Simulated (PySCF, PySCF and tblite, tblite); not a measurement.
# C8H12O3: conformers and averaged spectra

Aim: find the conformers of C8H12O3 (`CC(=O)O[C@@H]1CCCCC1=O`), weigh them, and average their properties.

Computed with tblite 0.8.0 (tight binding) and PySCF 2.14.0 (DFT, with response routines of our own); each step states its level. Atoms count from 0 throughout.

## Step 1: The starting structure

23 atoms, charge 0, multiplicity 1; geometry from: MMFF94s geometry.

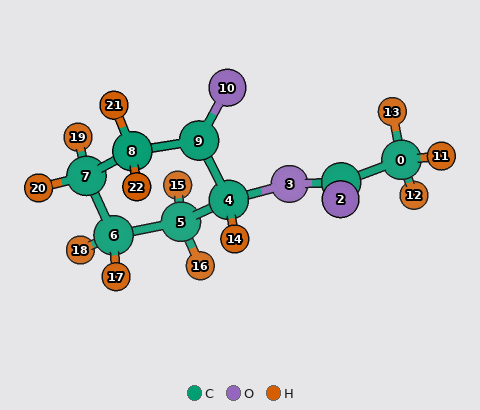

The starting geometry (carbon teal, oxygen purple, hydrogen orange), atoms numbered.

## Step 2: GFN2-xTB relaxation, conformer 1

What the job is given:

```
{"job": {"xc": "GFN2-xTB", "basis": "xTB", "kind": "relax"}, "charge": 0, "multiplicity": 1}
C      3.859400    -0.278600    -0.024500
C      2.540400     0.321200     0.399300
O      2.428400     1.419400     0.918400
O      1.532800    -0.559300     0.174100
C      0.227600    -0.047100     0.446500
C     -0.736700    -1.224200     0.602400
C     -2.170800    -0.749500     0.802800
C     -2.628300     0.141100    -0.343900
C     -1.696400     1.317900    -0.564500
C     -0.283600     0.826600    -0.709000
O      0.407200     1.133600    -1.686600
H      4.641400     0.461800     0.106900
H      4.076900    -1.148800     0.599600
H      3.806200    -0.549300    -1.083600
H      0.221600     0.561200     1.361500
H     -0.678700    -1.875900    -0.263400
H     -0.415800    -1.835900     1.459500
H     -2.250300    -0.204800     1.750400
H     -2.834500    -1.618500     0.894400
H     -2.673500    -0.463400    -1.258800
H     -3.653400     0.504100    -0.147600
H     -1.991600     1.871600    -1.467100
H     -1.732900     2.023900     0.292600
```

The run is started by

```console
> OMP_NUM_THREADS=1 python ens_run.py task.json out
```

This one command runs the whole study; its stages follow in the order run.

Output:

```text
step      E/eV     max force
  0    -965.05330    2.623
  1    -965.09302    3.368
  2    -965.17061    0.347
  3    -965.17819    0.225
  4    -965.18522    0.429
  5    -965.18803    0.274
  6    -965.19047    0.204
  7    -965.19332    0.095
  8    -965.19408    0.081
  9    -965.19538    0.070
 10    -965.19604    0.069
 11    -965.19704    0.071
 12    -965.19792    0.080
 13    -965.19863    0.058
 14    -965.19905    0.043
 15    -965.19936    0.038
 16    -965.19936    0.038
 17    -965.19950    0.028
 18    -965.19975    0.050
 19    -965.19985    0.049
 20    -965.20001    0.046
 21    -965.20034    0.028
 22    -965.20043    0.039
 23    -965.20062    0.046
 24    -965.20076    0.034
 25    -965.20092    0.034
 26    -965.20106    0.036
 27    -965.20117    0.020
 28    -965.20125    0.020
 29    -965.20133    0.022
 30    -965.20143    0.026
 31    -965.20155    0.023
 32    -965.20163    0.018
 33    -965.20169    0.014
 34    -965.20173    0.015
 35    -965.20177    0.014
 36    -965.20181    0.011
 37    -965.20184    0.010
 38    -965.20186    0.012
 39    -965.20189    0.014
 40    -965.20192    0.016
 41    -965.20195    0.014
 42    -965.20198    0.011
 43    -965.20202    0.017
 44    -965.20208    0.020
 45    -965.20214    0.020
 46    -965.20223    0.021
 47    -965.20234    0.025
 48    -965.20246    0.026
 49    -965.20258    0.027
 50    -965.20270    0.023
 51    -965.20281    0.023
 52    -965.20292    0.028
 53    -965.20303    0.022
 54    -965.20311    0.022
 55    -965.20319    0.020
 56    -965.20326    0.020
 57    -965.20334    0.025
 58    -965.20343    0.022
 59    -965.20353    0.021
 60    -965.20364    0.023
 61    -965.20377    0.026
 62    -965.20389    0.025
 63    -965.20399    0.019
 64    -965.20406    0.020
 65    -965.20411    0.024
 66    -965.20416    0.022
 67    -965.20421    0.019
 68    -965.20429    0.014
 69    -965.20433    0.016
 70    -965.20440    0.020
 71    -965.20445    0.019
 72    -965.20450    0.016
 73    -965.20455    0.014
 74    -965.20460    0.014
 75    -965.20466    0.014
 76    -965.20471    0.015
 77    -965.20477    0.015
 78    -965.20483    0.014
 79    -965.20487    0.012
 80    -965.20490    0.011
 81    -965.20492    0.010
 82    -965.20495    0.011
 83    -965.20499    0.013
 84    -965.20503    0.016
 85    -965.20507    0.018
 86    -965.20510    0.015
 87    -965.20513    0.013
 88    -965.20518    0.017
 89    -965.20522    0.027
 90    -965.20528    0.029
 91    -965.20535    0.017
 92    -965.20541    0.021
 93    -965.20550    0.026
 94    -965.20562    0.040
 95    -965.20579    0.041
 96    -965.20597    0.028
 97    -965.20613    0.034
 98    -965.20634    0.032
 99    -965.20651    0.040
100    -965.20668    0.029
101    -965.20681    0.030
102    -965.20694    0.029
103    -965.20704    0.034
104    -965.20714    0.019
105    -965.20723    0.015
106    -965.20730    0.014
107    -965.20735    0.014
108    -965.20739    0.011
109    -965.20742    0.014
110    -965.20746    0.011
111    -965.20749    0.021
112    -965.20752    0.010
113    -965.20754    0.009
114    -965.20756    0.010
115    -965.20757    0.009
116    -965.20759    0.009
117    -965.20761    0.010
118    -965.20762    0.009
119    -965.20764    0.009
120    -965.20765    0.009
121    -965.20767    0.009
122    -965.20768    0.012
123    -965.20769    0.011
124    -965.20771    0.007
125    -965.20772    0.008
126    -965.20773    0.008
127    -965.20774    0.008
128    -965.20775    0.008
129    -965.20776    0.007
130    -965.20777    0.006
131    -965.20778    0.005
132    -965.20778    0.004
133    -965.20779    0.005
134    -965.20779    0.005
135    -965.20780    0.006
136    -965.20781    0.007
137    -965.20781    0.007
138    -965.20782    0.008
139    -965.20783    0.009
140    -965.20784    0.007
141    -965.20785    0.008
142    -965.20786    0.007
143    -965.20787    0.007
144    -965.20788    0.005
145    -965.20788    0.004
```

Gain 0.155 eV; displacement 0.18 Å root mean square.

**GFN2-xTB relaxation, conformer 2**

What the job is given:

```
{"job": {"xc": "GFN2-xTB", "basis": "xTB", "kind": "relax"}, "charge": 0, "multiplicity": 1}
C      3.039800    -0.216500     1.509900
C      2.309400     0.318100     0.305800
O      2.708000     1.183100    -0.425000
O      1.132900    -0.306300     0.158300
C      0.324600     0.078100    -0.959500
C     -0.543000     1.296400    -0.616200
C     -1.477900     0.970600     0.544900
C     -2.361100    -0.224900     0.205200
C     -1.501700    -1.448800    -0.140800
C     -0.602200    -1.089600    -1.288600
O     -0.635800    -1.598400    -2.376700
H      3.020800    -1.329400     1.491100
H      4.079100     0.163500     1.499700
H      2.515400     0.132100     2.429900
H      0.979800     0.302400    -1.810100
H      0.109900     2.134200    -0.364800
H     -1.119200     1.564900    -1.503500
H     -2.098800     1.840200     0.766900
H     -0.884300     0.743600     1.433000
H     -3.008300    -0.466800     1.049900
H     -2.997600     0.017900    -0.648600
H     -0.878900    -1.707300     0.717300
H     -2.126600    -2.300600    -0.410700
```

Output:

```text
step      E/eV     max force
  0    -965.13445    0.838
  1    -965.15675    0.409
  2    -965.16454    0.257
  3    -965.16544    0.128
  4    -965.16581    0.124
  5    -965.16592    0.064
  6    -965.16597    0.026
  7    -965.16600    0.015
  8    -965.16602    0.017
  9    -965.16603    0.011
 10    -965.16603    0.012
 11    -965.16604    0.005
 12    -965.16604    0.005
 13    -965.16604    0.005
 14    -965.16604    0.003
```

The energy fell by 0.032 eV, and the atoms moved 0.01 Å (root mean square).

## Step 3: GFN2-xTB relaxation, conformer 3

What the job is given:

```
{"job": {"xc": "GFN2-xTB", "basis": "xTB", "kind": "relax"}, "charge": 0, "multiplicity": 1}
C      3.852600    -0.118200     0.276400
C      2.495100    -0.521400    -0.250300
O      2.295900    -1.548700    -0.878600
O      1.568400     0.422100     0.073900
C      0.223100     0.055000    -0.236500
C     -0.603600     1.338300    -0.351700
C     -2.055500     1.071900    -0.735700
C     -2.509400    -0.352600    -0.416300
C     -1.912600    -0.890700     0.876400
C     -0.407100    -0.812300     0.858900
O      0.261600    -1.391700     1.711600
H      4.165500     0.797200    -0.220600
H      3.790300     0.033700     1.369200
H      4.573700    -0.907900     0.067000
H      0.179300    -0.474500    -1.196000
H     -0.574700     1.866700     0.627200
H     -0.141600     2.033800    -1.064800
H     -2.198500     1.250900    -1.803200
H     -2.698400     1.791200    -0.202700
H     -3.604800    -0.389000    -0.367500
H     -2.222900    -1.008100    -1.244100
H     -2.275500    -0.294400     1.727300
H     -2.205500    -1.924200     1.031900
```

Output:

```text
step      E/eV     max force
  0    -964.90710    2.204
  1    -964.96419    2.669
  2    -965.02698    0.274
  3    -965.03426    0.224
  4    -965.04271    0.324
  5    -965.04641    0.352
  6    -965.04989    0.167
  7    -965.05220    0.085
  8    -965.05308    0.086
  9    -965.05458    0.077
 10    -965.05534    0.065
 11    -965.05613    0.058
 12    -965.05679    0.070
 13    -965.05735    0.062
 14    -965.05775    0.042
 15    -965.05809    0.039
 16    -965.05809    0.039
 17    -965.05825    0.032
 18    -965.05850    0.064
 19    -965.05860    0.051
 20    -965.05873    0.052
 21    -965.05914    0.047
 22    -965.05930    0.034
 23    -965.05959    0.043
 24    -965.05981    0.059
 25    -965.06006    0.057
 26    -965.06032    0.040
 27    -965.06059    0.036
 28    -965.06078    0.030
 29    -965.06097    0.033
 30    -965.06121    0.033
 31    -965.06144    0.034
 32    -965.06160    0.029
 33    -965.06171    0.023
 34    -965.06181    0.027
 35    -965.06189    0.021
 36    -965.06197    0.018
 37    -965.06204    0.019
 38    -965.06211    0.021
 39    -965.06218    0.020
 40    -965.06224    0.017
 41    -965.06229    0.017
 42    -965.06236    0.022
 43    -965.06244    0.021
 44    -965.06251    0.020
 45    -965.06255    0.018
 46    -965.06260    0.016
 47    -965.06267    0.024
 48    -965.06274    0.023
 49    -965.06280    0.015
 50    -965.06283    0.012
 51    -965.06286    0.012
 52    -965.06290    0.019
 53    -965.06296    0.021
 54    -965.06302    0.015
 55    -965.06307    0.015
 56    -965.06311    0.015
 57    -965.06315    0.016
 58    -965.06319    0.018
 59    -965.06325    0.018
 60    -965.06331    0.018
 61    -965.06338    0.019
 62    -965.06345    0.017
 63    -965.06352    0.019
 64    -965.06358    0.016
 65    -965.06363    0.017
 66    -965.06368    0.013
 67    -965.06373    0.016
 68    -965.06377    0.021
 69    -965.06383    0.018
 70    -965.06388    0.016
 71    -965.06394    0.015
 72    -965.06399    0.017
 73    -965.06404    0.022
 74    -965.06411    0.021
 75    -965.06419    0.017
 76    -965.06429    0.021
 77    -965.06439    0.020
 78    -965.06450    0.025
 79    -965.06461    0.033
 80    -965.06472    0.020
 81    -965.06481    0.014
 82    -965.06487    0.015
 83    -965.06492    0.021
 84    -965.06499    0.022
 85    -965.06506    0.023
 86    -965.06512    0.018
 87    -965.06518    0.021
 88    -965.06523    0.019
 89    -965.06529    0.021
 90    -965.06537    0.029
 91    -965.06548    0.040
 92    -965.06557    0.027
 93    -965.06576    0.029
 94    -965.06594    0.037
 95    -965.06611    0.032
 96    -965.06625    0.036
 97    -965.06639    0.042
 98    -965.06659    0.028
 99    -965.06691    0.048
100    -965.06705    0.036
101    -965.06728    0.039
102    -965.06744    0.020
103    -965.06755    0.030
104    -965.06762    0.020
105    -965.06767    0.017
106    -965.06773    0.017
107    -965.06778    0.018
108    -965.06784    0.018
109    -965.06789    0.016
110    -965.06792    0.011
111    -965.06795    0.012
112    -965.06798    0.015
113    -965.06801    0.023
114    -965.06805    0.025
115    -965.06809    0.020
116    -965.06814    0.017
117    -965.06820    0.014
118    -965.06824    0.016
119    -965.06831    0.014
120    -965.06836    0.013
121    -965.06839    0.024
122    -965.06844    0.030
123    -965.06848    0.020
124    -965.06855    0.011
125    -965.06856    0.010
126    -965.06859    0.009
127    -965.06861    0.013
128    -965.06862    0.011
129    -965.06863    0.010
130    -965.06865    0.008
131    -965.06866    0.010
132    -965.06868    0.009
133    -965.06870    0.011
134    -965.06871    0.009
135    -965.06873    0.012
136    -965.06875    0.013
137    -965.06877    0.012
138    -965.06879    0.013
139    -965.06881    0.011
140    -965.06882    0.007
141    -965.06883    0.007
142    -965.06884    0.008
143    -965.06885    0.008
144    -965.06886    0.009
145    -965.06888    0.011
146    -965.06889    0.010
147    -965.06890    0.009
148    -965.06892    0.009
149    -965.06894    0.008
150    -965.06895    0.007
151    -965.06895    0.009
152    -965.06896    0.005
153    -965.06896    0.006
154    -965.06897    0.006
155    -965.06897    0.004
156    -965.06897    0.004
157    -965.06898    0.005
158    -965.06898    0.004
159    -965.06898    0.003
```

Relaxing gained 0.162 eV and moved the atoms by 0.21 Å on average (rms).

## Step 4: Shieldings, conformer 1: mPW1PW91/6-31G*

What the job is given:

```
{"job": {"xc": "mPW1PW91", "basis": "6-31G*", "kind": "nmr", "pop": true}, "charge": 0, "multiplicity": 1}
C      3.822195    -0.244361    -0.060027
C      2.514777     0.338529     0.396596
O      2.358390     1.441035     0.849349
O      1.518564    -0.548500     0.247543
C      0.205714    -0.053013     0.474860
C     -0.751371    -1.228754     0.668848
C     -2.178896    -0.721545     0.841390
C     -2.604861     0.103859    -0.367907
C     -1.658157     1.290254    -0.577118
C     -0.241783     0.793932    -0.715447
O      0.466227     1.002467    -1.662513
H      4.645313     0.264898     0.431680
H      3.848032    -1.311604     0.137605
H      3.900531    -0.087223    -1.134301
H      0.216524     0.592226     1.365401
H     -0.681385    -1.875872    -0.207459
H     -0.435671    -1.805828     1.539436
H     -2.242820    -0.110052     1.744239
H     -2.851925    -1.571660     0.963444
H     -2.593607    -0.524620    -1.260827
H     -3.622484     0.473614    -0.231236
H     -1.929720     1.852558    -1.471161
H     -1.708339     1.956644     0.286607
```

Output:

```text
coarse grid: 19392 points
cycle   1  E = -537.4528646834  dE =  1.881e+00  |g| = 1.172e+00  |ddm| = 4.530e+00
cycle   2  E = -536.7730038499  dE =  6.799e-01  |g| = 2.209e+00  |ddm| = 2.893e+00
cycle   3  E = -537.7118911048  dE = -9.389e-01  |g| = 3.004e-01  |ddm| = 2.166e+00
cycle   4  E = -537.7298028363  dE = -1.791e-02  |g| = 1.025e-01  |ddm| = 3.271e-01
cycle   5  E = -537.7315677077  dE = -1.765e-03  |g| = 3.231e-02  |ddm| = 8.740e-02
cycle   6  E = -537.7317828617  dE = -2.152e-04  |g| = 8.780e-03  |ddm| = 3.032e-02
cycle   7  E = -537.7317949874  dE = -1.213e-05  |g| = 4.397e-03  |ddm| = 9.322e-03
cycle   8  E = -537.7317985932  dE = -3.606e-06  |g| = 9.880e-04  |ddm| = 3.989e-03
final grid: 187752 points
cycle   9  E = -537.6359395505  dE = -4.234e-05  |g| = 1.153e-02  |ddm| = 3.542e-02
cycle  10  E = -537.6358925720  dE =  4.698e-05  |g| = 1.925e-02  |ddm| = 2.431e-02
cycle  11  E = -537.6359677239  dE = -7.515e-05  |g| = 2.732e-03  |ddm| = 1.621e-02
cycle  12  E = -537.6359691949  dE = -1.471e-06  |g| = 4.594e-04  |ddm| = 2.331e-03
cycle  13  E = -537.6359692324  dE = -3.754e-08  |g| = 1.424e-04  |ddm| = 4.793e-04
cycle  14  E = -537.6359692361  dE = -3.711e-09  |g| = 4.314e-05  |ddm| = 1.431e-04
cycle  15  E = -537.6359692365  dE = -3.774e-10  |g| = 1.330e-05  |ddm| = 5.063e-05
converged SCF energy = -537.6359692365

GIAO shielding tensors (ppm)
atom      isotropic    diamagn.    paramagn.     s11        s22        s33       span
  0 C      174.631     252.594     -77.963    155.046    168.089    200.759     45.714
  1 C       34.927     243.488    -208.561    -56.112     70.399     90.493    146.605
  2 O      -58.292     402.154    -460.446   -319.471   -175.054    319.650    639.121
  3 O      141.560     400.879    -259.319    -13.451    201.285    236.844    250.295
  4 C      119.818     250.163    -130.345     97.782    108.922    152.750     54.968
  5 C      162.513     247.017     -84.504    143.611    164.301    179.627     36.016
  6 C      170.725     244.060     -73.335    167.247    168.871    176.058      8.811
  7 C      167.130     243.464     -76.334    155.962    165.522    179.907     23.945
  8 C      156.410     251.393     -94.983    140.939    153.417    174.875     33.935
  9 C        0.951     247.782    -246.832    -74.032    -36.860    113.744    187.776
 10 O     -249.092     399.185    -648.277   -787.149   -333.566    373.439   1160.588
 11 H       30.707      26.969       3.738     26.851     29.150     36.120      9.269
 12 H       30.516      29.712       0.804     26.305     30.816     34.427      8.122
 13 H       30.041      28.981       1.060     26.632     29.017     34.473      7.841
 14 H       27.090      33.539      -6.448     22.520     27.546     31.205      8.685
 15 H       30.558      32.040      -1.482     26.499     30.196     34.979      8.480
 16 H       30.180      31.184      -1.004     25.218     29.602     35.720     10.502
 17 H       30.556      30.354       0.202     26.846     29.295     35.526      8.680
 18 H       30.456      29.153       1.303     25.738     28.640     36.989     11.251
 19 H       30.731      29.713       1.018     26.922     29.212     36.058      9.136
 20 H       30.358      28.843       1.515     25.431     28.654     36.988     11.557
 21 H       30.091      30.234      -0.143     25.999     28.906     35.367      9.368
 22 H       30.056      31.269      -1.213     27.375     28.753     34.040      6.664
```

Wall time 2 min (1 thread of Intel Xeon at 2.50GHz, shared host); peak memory 0.91 GiB.

Key values: HOMO -6.97 eV, LUMO -0.26 eV; dipole 3.47 D.

## Step 5: Single-point energy, conformer 1: PBE0/def2-SVP

Changed since step 4:

```diff
@@ -1,2 +1,2 @@
-{"job": {"xc": "mPW1PW91", "basis": "6-31G*", "kind": "nmr", "pop": true}, "charge": 0, "multiplicity": 1}
+{"job": {"xc": "PBE0", "basis": "def2-SVP", "kind": "sp"}, "charge": 0, "multiplicity": 1}
 C      3.822195    -0.244361    -0.060027
```

Output:

```text
coarse grid: 19392 points
cycle   1  E = -536.4116248788  dE =  1.791e+00  |g| = 1.141e+00  |ddm| = 5.114e+00
cycle   2  E = -535.7255608130  dE =  6.861e-01  |g| = 2.201e+00  |ddm| = 3.904e+00
cycle   3  E = -536.6584285316  dE = -9.329e-01  |g| = 2.845e-01  |ddm| = 2.977e+00
cycle   4  E = -536.6741398135  dE = -1.571e-02  |g| = 1.024e-01  |ddm| = 3.578e-01
cycle   5  E = -536.6759207959  dE = -1.781e-03  |g| = 3.008e-02  |ddm| = 1.013e-01
cycle   6  E = -536.6761063797  dE = -1.856e-04  |g| = 8.999e-03  |ddm| = 3.180e-02
cycle   7  E = -536.6761191318  dE = -1.275e-05  |g| = 4.399e-03  |ddm| = 1.102e-02
cycle   8  E = -536.6761227680  dE = -3.636e-06  |g| = 9.167e-04  |ddm| = 5.199e-03
final grid: 187752 points
cycle   9  E = -536.7733350306  dE = -4.018e-05  |g| = 1.642e-02  |ddm| = 5.848e-02
cycle  10  E = -536.7732255860  dE =  1.094e-04  |g| = 2.873e-02  |ddm| = 4.031e-02
cycle  11  E = -536.7733885921  dE = -1.630e-04  |g| = 3.427e-03  |ddm| = 2.835e-02
cycle  12  E = -536.7733909056  dE = -2.314e-06  |g| = 5.048e-04  |ddm| = 3.649e-03
cycle  13  E = -536.7733909508  dE = -4.518e-08  |g| = 1.548e-04  |ddm| = 6.922e-04
cycle  14  E = -536.7733909556  dE = -4.770e-09  |g| = 4.698e-05  |ddm| = 1.959e-04
cycle  15  E = -536.7733909560  dE = -4.284e-10  |g| = 1.861e-05  |ddm| = 6.794e-05
converged SCF energy = -536.7733909560
```

Run time: 59 s. Hardware: 1 thread of Intel Xeon at 2.50GHz, shared host; peak memory 0.83 GiB.

Key values: HOMO -7.13 eV, LUMO -0.46 eV; dipole 3.45 D.

(Part 1 of 3 ends here.)
